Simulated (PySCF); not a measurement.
# ZnH₄O₄ (-2): NMR shifts and electronic excitations in gas and solvents

Aim: compute the NMR shifts and electronic excitations of ZnH₄O₄ (-2) (`[OH][Zn-2]([OH])([OH])[OH]`), and see what a dielectric continuum does where one was used.

The runs use PySCF 2.14.0, with density-fitted response routines of our own; the level of theory stands in each step. All values are computed, except where a source is named. Atoms are numbered from 0 throughout.

### Step 1. The molecule as given

9 atoms, charge -2, multiplicity 1; geometry from: GFN2-xTB. The atoms were then displaced at random by about 0.01 Å, so the start is not that level's minimum.

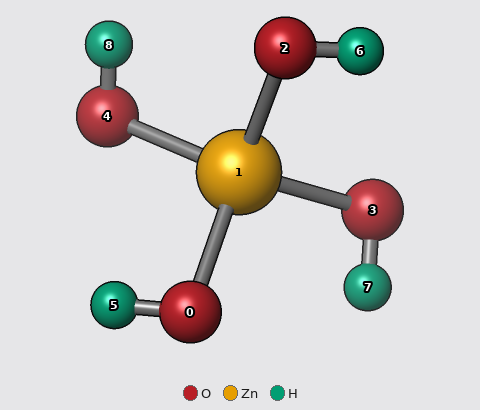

The starting geometry (oxygen red, zinc amber, hydrogen teal), atoms numbered.

### Step 2. Geometry optimisation at PBE0-D3(BJ)/def2-SVP

Job settings and geometry (Å):

```
{"job": {"xc": "PBE0", "basis": "def2-SVP", "d3": "d3bj", "grid": 1, "shake": 0.01, "kind": "geom"}, "charge": -2, "multiplicity": 1}
O     -0.293950    -0.713450     1.877930
Zn    -0.011600     0.002120    -0.012030
O      1.666950    -0.526070    -1.007260
O     -1.487020    -0.791700    -1.105180
O      0.134340     2.014960     0.190790
H     -0.170380     0.145360     2.328660
H      1.287430    -1.126230    -1.622110
H     -1.990290    -1.165350    -0.372070
H      0.922330     2.143210    -0.312460
```

Launch:

```
> OMP_NUM_THREADS=1 python probes_run.py task.json out
```

One launch serves the whole session: the jobs run in the order shown.

What it wrote:

```text
step   0  E = -2081.54912552  max force = 0.022156
step   1  E = -2081.55280206  max force = 0.006714
step   2  E = -2081.55348748  max force = 0.002527
step   3  E = -2081.55404661  max force = 0.002137
step   4  E = -2081.55420404  max force = 0.001949
step   5  E = -2081.55425150  max force = 0.000994
step   6  E = -2081.55426453  max force = 0.000315
optimisation converged
```

It took 73 s on 1 thread of AMD EPYC, shared host; peak memory 0.45 GiB.

Relaxation path:

| step | energy from step 0 (eV) | largest force component (eV/Å) |
| --- | --- | --- |
| 0 | 0.0000 | 1.1393 |
| 1 | -0.1000 | 0.3452 |
| 2 | -0.1187 | 0.1299 |
| 3 | -0.1339 | 0.1099 |
| 4 | -0.1382 | 0.1002 |
| 5 | -0.1395 | 0.0511 |
| 6 | -0.1398 | 0.0162 |

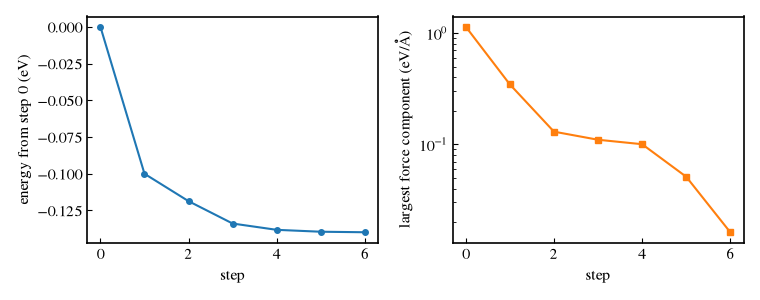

Energy and force, step by step.

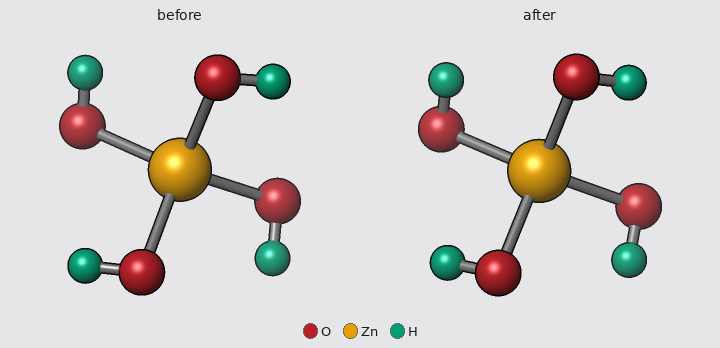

The geometry before (left) and after (right).

Close pairs (by a distance rule), those that changed most:

```csv
bond,before (Å),after (Å),change (Å)
O0–Zn1,2.041,2.005,-0.035
O2–H6,0.939,0.968,+0.029
O4–H8,0.944,0.968,+0.024
Zn1–O4,2.028,2.007,-0.021
Zn1–O2,2.022,2.003,-0.019
O0–H5,0.978,0.968,-0.010
O3–H7,0.965,0.968,+0.003
Zn1–O3,2.000,2.003,+0.003
```

The next job starts from the end point, and lists it.

| at the end point | value |
| --- | --- |
| rotational constants (GHz, main isotopes) | 3.030, 3.006, 2.313 |

### Step 3. NMR shieldings: PBE0/pcSseg-1 in benzene

Job settings and geometry (Å):

```
{"job": {"kind": "nmr", "xc": "PBE0", "basis": "pcSseg-1", "solvent": "benzene", "pop": true}, "charge": -2, "multiplicity": 1}
O     -0.335995    -0.625514     1.860408
Zn     0.008088    -0.009166    -0.016658
O      1.655499    -0.476123    -1.055253
O     -1.458443    -0.897726    -1.052622
O      0.158248     1.977941     0.225052
H     -0.350657     0.305572     2.124963
H      1.093032    -0.916822    -1.708044
H     -1.747933    -1.317175    -0.230140
H      1.035990     1.941634    -0.180950
```

Method: GIAO PBE0/pcSseg-1 NMR shielding, non-relativistic, IEF-PCM benzene.

What it wrote:

```text
coarse grid: 38048 points
cycle   1  E = -2081.4953168224  dE = -2.599e-01  |g| = 1.853e+00  |ddm| = 2.703e+00
cycle   2  E = -2080.6702040013  dE =  8.251e-01  |g| = 2.968e+00  |ddm| = 2.919e+00
cycle   3  E = -2082.0395510921  dE = -1.369e+00  |g| = 2.857e-01  |ddm| = 1.968e+00
cycle   4  E = -2082.0439797878  dE = -4.429e-03  |g| = 1.308e-01  |ddm| = 1.297e-01
cycle   5  E = -2082.0454981889  dE = -1.518e-03  |g| = 1.410e-02  |ddm| = 4.767e-02
cycle   6  E = -2082.0455256392  dE = -2.745e-05  |g| = 1.036e-03  |ddm| = 9.996e-03
cycle   7  E = -2082.0455258277  dE = -1.885e-07  |g| = 3.521e-04  |ddm| = 9.042e-04
final grid: 79360 points
cycle   8  E = -2082.0455809707  dE = -1.760e-09  |g| = 5.958e-04  |ddm| = 5.870e-04
cycle   9  E = -2082.0455808923  dE =  7.839e-08  |g| = 1.008e-03  |ddm| = 7.596e-04
cycle  10  E = -2082.0455810160  dE = -1.237e-07  |g| = 4.037e-05  |ddm| = 4.645e-04
cycle  11  E = -2082.0455810162  dE = -1.769e-10  |g| = 1.291e-05  |ddm| = 2.353e-05
converged SCF energy = -2082.0455810162

GIAO shielding tensors (ppm)
atom      isotropic    diamagn.    paramagn.     s11        s22        s33       span
  0 O      362.505     394.196     -31.691    319.367    343.844    424.305    104.939
  1 Zn    1592.578    2528.210    -935.632   1524.726   1624.498   1628.509    103.784
  2 O      365.541     393.933     -28.392    324.316    343.800    428.507    104.191
  3 O      364.731     394.074     -29.343    322.238    344.259    427.695    105.457
  4 O      363.455     393.927     -30.471    323.521    344.292    422.552     99.031
  5 H       34.564      33.996       0.568     24.361     33.242     46.088     21.727
  6 H       34.638      33.941       0.697     24.468     33.148     46.296     21.828
  7 H       34.631      33.994       0.637     24.431     33.195     46.268     21.837
  8 H       34.662      33.989       0.672     24.634     33.134     46.217     21.583
```

Run time: 27 s. Hardware: 1 thread of AMD EPYC, shared host; peak memory 0.81 GiB.

Shifts follow as δ = σ(reference) − σ, with reference shieldings (ppm) from runs at the same level and on the same kind of geometry: ¹H TMS 31.25, ¹⁷O H2O 338.8. The references are single molecules in the same continuum, so shifts against H2O, NH3, PH3, H3PO4 or CFCl3 are not on the usual liquid scales and can be off by tens of ppm. Atoms listed in one row are averaged.

```csv
atoms,environment,σ (ppm),δ (ppm)
"H5, H6, H7, H8",hydrogen on an oxygen bonded to Zn,34.62,-3.37
"O0, O2, O3, O4","oxygen bonded to Zn, H",364.1,-25.3
Zn1,Zn bonded to 4 O,1593,–
```

The run also stored atomic charges by several schemes (e):

| atoms | Mulliken | IAO | Hirshfeld | ESP fit |
| --- | --- | --- | --- | --- |
| O0, O2, O3, O4 | -0.88 | -1.13 | -0.62 | -1.09 |
| Zn1 | 0.81 | 1.44 | 0.31 | 1.03 |

IAO charges:

| atom | value (e) |
| --- | --- |
| O0 | -1.14 |
| Zn1 | 1.44 |
| O2 | -1.13 |
| O3 | -1.14 |
| O4 | -1.13 |
| H5 | 0.28 |
| H6 | 0.28 |
| H7 | 0.28 |
| H8 | 0.28 |

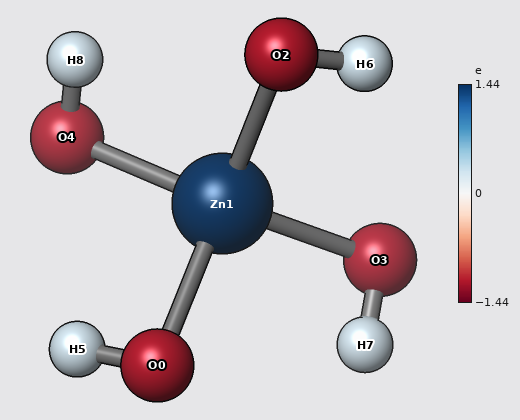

IAO charges, as colours on the atoms.

Mayer bond orders: O0–Zn1 0.49, Zn1–O2 0.49, Zn1–O3 0.49, Zn1–O4 0.48.

### Step 4. NMR shieldings: PBE0/pcSseg-1 in chloroform

Settings changed since step 3:

```diff
@@ -1,2 +1,2 @@
-{"job": {"kind": "nmr", "xc": "PBE0", "basis": "pcSseg-1", "solvent": "benzene", "pop": true}, "charge": -2, "multiplicity": 1}
+{"job": {"kind": "nmr", "xc": "PBE0", "basis": "pcSseg-1", "solvent": "chloroform", "pop": false}, "charge": -2, "multiplicity": 1}
 O     -0.335995    -0.625514     1.860408
```

With the program's defaults for keys left out, this is: GIAO PBE0/pcSseg-1 NMR shielding, non-relativistic, IEF-PCM chloroform.

What it wrote:

```text
coarse grid: 38048 points
cycle   1  E = -2081.5773998961  dE = -3.413e-01  |g| = 1.852e+00  |ddm| = 2.704e+00
cycle   2  E = -2080.7649375526  dE =  8.125e-01  |g| = 2.960e+00  |ddm| = 2.870e+00
cycle   3  E = -2082.1202205787  dE = -1.355e+00  |g| = 2.895e-01  |ddm| = 1.926e+00
cycle   4  E = -2082.1247878645  dE = -4.567e-03  |g| = 1.251e-01  |ddm| = 1.255e-01
cycle   5  E = -2082.1261976311  dE = -1.410e-03  |g| = 1.299e-02  |ddm| = 4.534e-02
cycle   6  E = -2082.1262189545  dE = -2.132e-05  |g| = 9.063e-04  |ddm| = 8.318e-03
cycle   7  E = -2082.1262190961  dE = -1.416e-07  |g| = 3.508e-04  |ddm| = 8.025e-04
final grid: 79360 points
cycle   8  E = -2082.1262742710  dE =  2.419e-10  |g| = 5.960e-04  |ddm| = 5.920e-04
cycle   9  E = -2082.1262741903  dE =  8.069e-08  |g| = 1.004e-03  |ddm| = 7.743e-04
cycle  10  E = -2082.1262743182  dE = -1.279e-07  |g| = 4.095e-05  |ddm| = 4.725e-04
cycle  11  E = -2082.1262743184  dE = -1.596e-10  |g| = 1.129e-05  |ddm| = 2.188e-05
converged SCF energy = -2082.1262743184

GIAO shielding tensors (ppm)
atom      isotropic    diamagn.    paramagn.     s11        s22        s33       span
  0 O      363.715     394.384     -30.669    321.341    345.375    424.429    103.088
  1 Zn    1586.358    2528.332    -941.974   1520.433   1617.337   1621.304    100.870
  2 O      366.852     394.124     -27.272    326.412    345.540    428.603    102.190
  3 O      366.033     394.260     -28.227    324.348    345.959    427.791    103.443
  4 O      364.817     394.124     -29.307    325.641    346.155    422.655     97.014
  5 H       34.306      33.873       0.433     24.006     32.883     46.030     22.024
  6 H       34.364      33.806       0.557     24.093     32.764     46.235     22.142
  7 H       34.362      33.862       0.500     24.061     32.817     46.208     22.147
  8 H       34.375      33.851       0.524     24.242     32.735     46.149     21.907
```

Run time: 21 s. Hardware: 1 thread of AMD EPYC, shared host; peak memory 0.81 GiB.

Key values: σ O0 365.4, Zn1 1586, H5 34.35 ppm (means over like atoms).

### Step 5. Nuclear shieldings: PBE0/pcSseg-1 in dimethylsulfoxide

Settings changed since step 4:

```diff
@@ -1,2 +1,2 @@
-{"job": {"kind": "nmr", "xc": "PBE0", "basis": "pcSseg-1", "solvent": "chloroform", "pop": false}, "charge": -2, "multiplicity": 1}
+{"job": {"kind": "nmr", "xc": "PBE0", "basis": "pcSseg-1", "solvent": "dimethylsulfoxide", "pop": false}, "charge": -2, "multiplicity": 1}
 O     -0.335995    -0.625514     1.860408
```

Level: GIAO PBE0/pcSseg-1 NMR shielding, non-relativistic, IEF-PCM dimethylsulfoxide.

What it wrote:

```text
coarse grid: 38048 points
cycle   1  E = -2081.6466457935  dE = -4.097e-01  |g| = 1.852e+00  |ddm| = 2.705e+00
cycle   2  E = -2080.8465655479  dE =  8.001e-01  |g| = 2.952e+00  |ddm| = 2.837e+00
cycle   3  E = -2082.1885145012  dE = -1.342e+00  |g| = 2.920e-01  |ddm| = 1.894e+00
cycle   4  E = -2082.1931717410  dE = -4.657e-03  |g| = 1.197e-01  |ddm| = 1.214e-01
cycle   5  E = -2082.1944792677  dE = -1.308e-03  |g| = 1.167e-02  |ddm| = 4.314e-02
cycle   6  E = -2082.1944951291  dE = -1.586e-05  |g| = 7.904e-04  |ddm| = 6.688e-03
cycle   7  E = -2082.1944952338  dE = -1.047e-07  |g| = 3.535e-04  |ddm| = 7.300e-04
final grid: 79360 points
cycle   8  E = -2082.1945504415  dE =  2.423e-09  |g| = 6.030e-04  |ddm| = 6.025e-04
cycle   9  E = -2082.1945503572  dE =  8.424e-08  |g| = 1.013e-03  |ddm| = 7.942e-04
cycle  10  E = -2082.1945504913  dE = -1.341e-07  |g| = 4.245e-05  |ddm| = 4.835e-04
cycle  11  E = -2082.1945504915  dE = -1.764e-10  |g| = 9.814e-06  |ddm| = 2.082e-05
converged SCF energy = -2082.1945504915

GIAO shielding tensors (ppm)
atom      isotropic    diamagn.    paramagn.     s11        s22        s33       span
  0 O      365.152     394.575     -29.423    323.319    347.084    425.053    101.734
  1 Zn    1580.155    2528.451    -948.296   1516.871   1609.833   1613.762     96.890
  2 O      368.360     394.317     -25.957    328.464    347.422    429.195    100.731
  3 O      367.590     394.450     -26.860    326.470    347.883    428.417    101.946
  4 O      366.394     394.323     -27.930    327.736    348.218    423.227     95.490
  5 H       34.036      33.738       0.298     23.638     32.504     45.967     22.329
  6 H       34.081      33.660       0.421     23.708     32.366     46.168     22.461
  7 H       34.074      33.714       0.361     23.671     32.411     46.141     22.470
  8 H       34.069      33.697       0.372     23.827     32.309     46.070     22.244
```

It took 20 s on 1 thread of AMD EPYC, shared host; peak memory 0.81 GiB.

This run: σ O0 366.9, Zn1 1580, H5 34.06 ppm (means over like atoms).

### Step 6. Nuclear shieldings: WP04/pcSseg-1 in chloroform

Settings changed since step 5:

```diff
@@ -1,2 +1,2 @@
-{"job": {"kind": "nmr", "xc": "PBE0", "basis": "pcSseg-1", "solvent": "dimethylsulfoxide", "pop": false}, "charge": -2, "multiplicity": 1}
+{"job": {"kind": "nmr", "xc": "WP04", "basis": "pcSseg-1", "solvent": "chloroform", "pop": false}, "charge": -2, "multiplicity": 1}
 O     -0.335995    -0.625514     1.860408
```

With the program's defaults for keys left out, this is: GIAO WP04/pcSseg-1 NMR shielding, non-relativistic, IEF-PCM chloroform.

What it wrote:

```text
coarse grid: 38048 points
cycle   1  E = -2097.7774779667  dE = -8.254e-02  |g| = 2.338e+00  |ddm| = 2.747e+00
cycle   2  E = -2095.9543209531  dE =  1.823e+00  |g| = 3.726e+00  |ddm| = 4.176e+00
cycle   3  E = -2098.6994551077  dE = -2.745e+00  |g| = 4.306e-01  |ddm| = 3.224e+00
cycle   4  E = -2098.7115899802  dE = -1.213e-02  |g| = 2.971e-01  |ddm| = 2.187e-01
cycle   5  E = -2098.7170812773  dE = -5.491e-03  |g| = 1.901e-02  |ddm| = 6.745e-02
cycle   6  E = -2098.7171315657  dE = -5.029e-05  |g| = 2.471e-03  |ddm| = 1.640e-02
cycle   7  E = -2098.7171323281  dE = -7.624e-07  |g| = 7.815e-04  |ddm| = 1.609e-03
final grid: 79360 points
cycle   8  E = -2098.7171532589  dE =  1.393e-07  |g| = 1.444e-03  |ddm| = 1.217e-03
cycle   9  E = -2098.7171525814  dE =  6.775e-07  |g| = 2.680e-03  |ddm| = 2.031e-03
cycle  10  E = -2098.7171535411  dE = -9.597e-07  |g| = 5.405e-05  |ddm| = 1.311e-03
cycle  11  E = -2098.7171535415  dE = -4.034e-10  |g| = 2.053e-05  |ddm| = 3.902e-05
converged SCF energy = -2098.7171535415

GIAO shielding tensors (ppm)
atom      isotropic    diamagn.    paramagn.     s11        s22        s33       span
  0 O      347.022     397.139     -50.117    304.777    330.957    405.332    100.554
  1 Zn    1674.358    2534.004    -859.646   1611.999   1703.785   1707.291     95.292
  2 O      349.551     396.893     -47.342    309.076    331.025    408.552     99.476
  3 O      348.915     397.016     -48.101    307.327    331.377    408.041    100.714
  4 O      347.836     396.898     -49.062    308.584    331.186    403.739     95.155
  5 H       34.628      34.145       0.483     24.683     33.588     45.613     20.930
  6 H       34.689      34.077       0.613     24.796     33.462     45.810     21.015
  7 H       34.684      34.134       0.550     24.752     33.522     45.778     21.026
  8 H       34.714      34.127       0.587     24.946     33.443     45.752     20.806
```

It took 20 s on 1 thread of AMD EPYC, shared host; peak memory 0.81 GiB.

This run: σ O0 348.3, Zn1 1674, H5 34.68 ppm (means over like atoms).

### Step 7. Nuclear shieldings: wB97X-D/pcSseg-1 in chloroform

Settings changed since step 6:

```diff
@@ -1,2 +1,2 @@
-{"job": {"kind": "nmr", "xc": "WP04", "basis": "pcSseg-1", "solvent": "chloroform", "pop": false}, "charge": -2, "multiplicity": 1}
+{"job": {"kind": "nmr", "xc": "wB97X-D", "basis": "pcSseg-1", "solvent": "chloroform", "pop": false}, "charge": -2, "multiplicity": 1}
 O     -0.335995    -0.625514     1.860408
```

With the program's defaults for keys left out, this is: GIAO wB97X-D/pcSseg-1 NMR shielding, non-relativistic, IEF-PCM chloroform.

What it wrote:

```text
coarse grid: 38048 points
cycle   1  E = -2082.1486608654  dE = -5.334e-01  |g| = 1.776e+00  |ddm| = 2.639e+00
cycle   2  E = -2081.9230062386  dE =  2.257e-01  |g| = 2.271e+00  |ddm| = 2.060e+00
cycle   3  E = -2082.6580360646  dE = -7.350e-01  |g| = 3.007e-01  |ddm| = 1.144e+00
cycle   4  E = -2082.6639331505  dE = -5.897e-03  |g| = 5.973e-02  |ddm| = 9.126e-02
cycle   5  E = -2082.6643672095  dE = -4.341e-04  |g| = 8.414e-03  |ddm| = 3.537e-02
cycle   6  E = -2082.6643988643  dE = -3.165e-05  |g| = 1.452e-03  |ddm| = 1.348e-02
cycle   7  E = -2082.6644011992  dE = -2.335e-06  |g| = 4.714e-04  |ddm| = 4.786e-03
final grid: 79360 points
cycle   8  E = -2082.6639435380  dE = -5.331e-07  |g| = 9.153e-04  |ddm| = 1.579e-03
cycle   9  E = -2082.6639434895  dE =  4.855e-08  |g| = 1.406e-03  |ddm| = 7.597e-04
cycle  10  E = -2082.6639436256  dE = -1.362e-07  |g| = 8.461e-05  |ddm| = 3.796e-04
cycle  11  E = -2082.6639436275  dE = -1.873e-09  |g| = 6.550e-05  |ddm| = 1.222e-04
cycle  12  E = -2082.6639436285  dE = -1.016e-09  |g| = 8.773e-06  |ddm| = 6.832e-05
cycle  13  E = -2082.6639436286  dE = -7.321e-11  |g| = 1.879e-06  |ddm| = 3.098e-05
converged SCF energy = -2082.6639436286

GIAO shielding tensors (ppm)
atom      isotropic    diamagn.    paramagn.     s11        s22        s33       span
  0 O      363.820     394.761     -30.941    322.696    346.017    422.747    100.052
  1 Zn    1586.041    2528.342    -942.302   1522.579   1615.858   1619.685     97.106
  2 O      366.867     394.504     -27.637    327.757    346.195    426.650     98.893
  3 O      366.065     394.637     -28.572    325.754    346.553    425.888    100.135
  4 O      364.923     394.509     -29.586    327.040    346.746    420.983     93.942
  5 H       34.304      34.014       0.290     24.011     32.895     46.007     21.995
  6 H       34.357      33.939       0.418     24.094     32.769     46.208     22.114
  7 H       34.354      33.997       0.357     24.062     32.824     46.177     22.116
  8 H       34.371      33.986       0.385     24.243     32.742     46.128     21.885
```

It took 27 s on 1 thread of AMD EPYC, shared host; peak memory 0.82 GiB.

This run: σ O0 365.4, Zn1 1586, H5 34.35 ppm (means over like atoms).

(Continued in part 2 of 2.)
